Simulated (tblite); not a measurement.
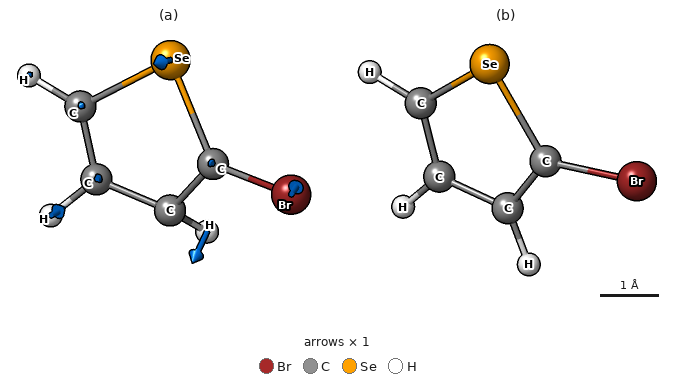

The structure of C₄H₃BrSe (charge +1, multiplicity 2) before (left) and after (right) a relaxation, at one scale. The blue arrows give the displacements, at their true length.

Style: ball-and-stick. Shown at a tilt.

Computed with GFN2-xTB geometry optimisation, gas phase (tblite). 

> Summarise the run.

Over 39 geometry steps the energy falls by 36.4 kcal/mol. An H atom moves most after the best rigid fit: 0.83 Å. Largest moves by element: H 0.83 Å, Br 0.55 Å, Se 0.51 Å, C 0.16 Å. Some distances before and after: C–Se 1.957 → 1.808 Å, C–C 1.469 → 1.372 Å, Br–C 1.923 → 1.844 Å, C–C 1.319 → 1.394 Å. Bond angles that change, for instance: C–C–H 112.7° → 122.8°, C–C–H 115.5° → 123.3°, C–C–Se 103.3° → 111.0°.

Time and hardware: the GFN2-xTB geometry optimisation behind this (9 atoms in its input) took 0.58 s (wall time) on one thread of Intel Xeon at 2.7 GHz, with a peak memory of 0.18 GiB. The host was shared, so the time is rough.
